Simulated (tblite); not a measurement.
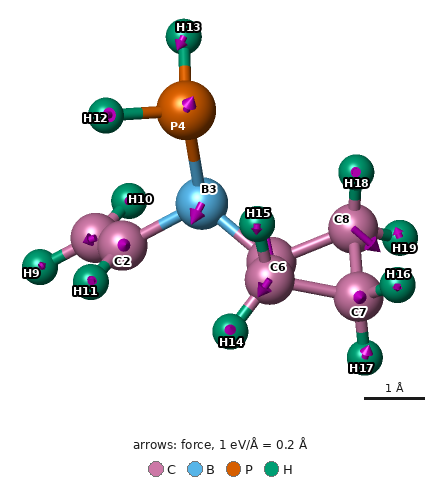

Starting geometry of C6H11BP (multiplicity 2) with the computed forces as purple arrows. A ball-and-stick model, seen at a tilt.

These are results of tblite, GFN2-xTB geometry optimisation, gas phase, not measurements. 

What follows when this structure is relaxed?

It isn't relaxed: the largest force vector, on a C atom, is 4.06 eV/Å. The final displacements have little in common with the starting forces (cosine between the two patterns 0.19). The energy falls by 2.888 eV in 163 geometry steps. The largest move after the best rigid fit is that of an H atom, 2.62 Å. By element the largest moves are H 2.62 Å, P 1.61 Å, C 0.63 Å, B 0.13 Å. Near-neighbour distances that change, for instance: H–P 1.471 → 1.386 Å, B–C 1.558 → 1.485 Å, B–P 1.945 → 1.910 Å, C–H 1.120 → 1.092 Å. Bond angles that change, for instance: B–C–C 110.1° → 133.4°, B–C–C 119.4° → 134.8°, H–C–H 117.8° → 107.6°.

The GFN2-xTB geometry optimisation behind this (19 atoms in its input) took 1.3 s of wall time on one thread of Arm Neoverse V1, with a peak memory of 0.18 GiB. The host was shared with other jobs, which can slow a run.
